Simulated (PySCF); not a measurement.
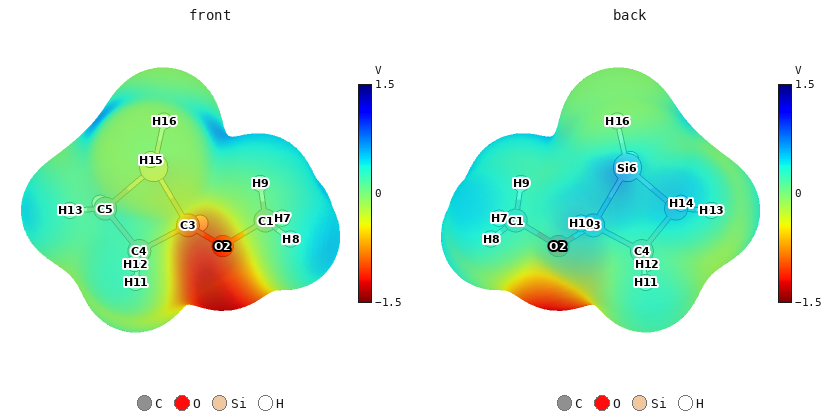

Figure. C$_{4}$H$_{10}$OSi. The molecular electrostatic potential painted on the density surface at 0.001 e/bohr³, seen from the front and from behind; red is negative and blue positive.

Geometry: PBE0-D3(BJ)/def2-SVP.

The calculation used PBE0/pcSseg-1, SCF density, gas phase, non-relativistic in PySCF 2.14.0.

```xyz
16

C     2.4747    0.1739    0.1673
O     1.3886   -0.6216    0.5145
C     0.2493   -0.3584   -0.2363
C    -0.9869   -1.1473    0.2298
C    -2.1121   -0.1672   -0.1802
Si   -0.8328    1.2284   -0.0429
H     2.7902    0.0171   -0.8839
H     3.3146   -0.0860    0.8267
H     2.2481    1.2537    0.2916
H     0.4309   -0.5442   -1.3184
H    -1.0678   -2.1719   -0.1700
H    -0.9300   -1.2259    1.3283
H    -3.0149   -0.1774    0.4449
H    -2.4170   -0.3157   -1.2288
H    -0.7477    1.8196    1.3282
H    -0.8090    2.3264   -1.0609
```

### Which sites attract a positive test charge, and which a negative one?

A positive charge is drawn to the negative regions and a negative charge to the positive ones. The most negative region (about −1.3 V) lies over O2, the most positive (about +0.6 V) over Si6. O2 is a likely acceptor of a hydrogen bond.

### What dipole moment does the calculation give?

Its dipole moment is 1.00 D.

The PBE0/pcSseg-1 NMR shielding run behind this (16 atoms in its input) took 23 s on one thread of Arm Neoverse V1, with a peak memory of 0.92 GiB. The host was shared with other jobs.
